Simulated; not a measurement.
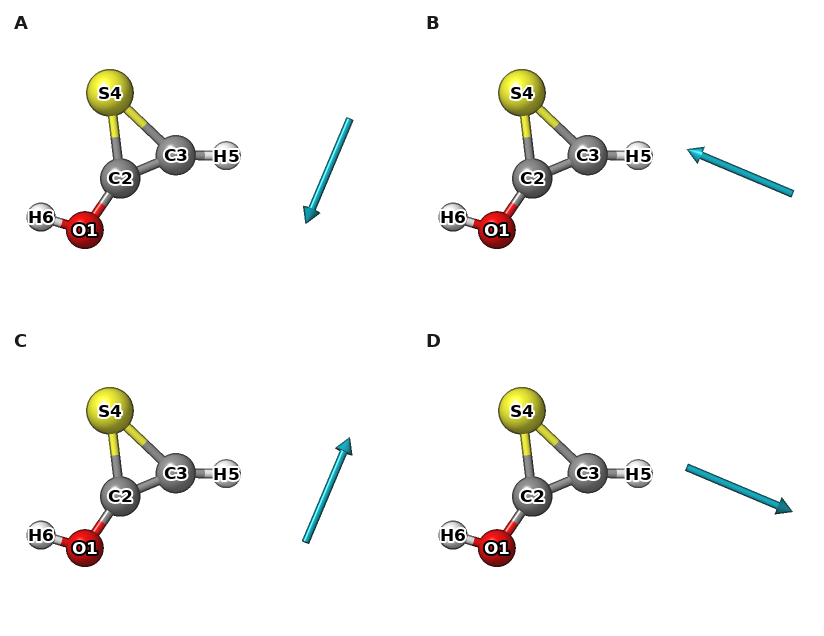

The same molecule four times, each with an arrow. The geometry was computed by an optimisation with PBE0-D4/def2-TZVP. No frequency run is at hand to confirm it as a minimum. Method: RKS PBE0-D4/def2-TZVP.

### Which arrow points along the dipole moment, from the negative to the positive end?

A. The dipole moment is 1.46 D; it points from the side of S4 to the side of O1, H6 (the outermost atoms at the two ends).

Time and hardware: the PBE0-D4/def2-TZVP run behind this (6 atoms in its input) needed 12 s of wall time on 2 threads of Intel Xeon 6975P-C. The host was shared, and the program was a development build.
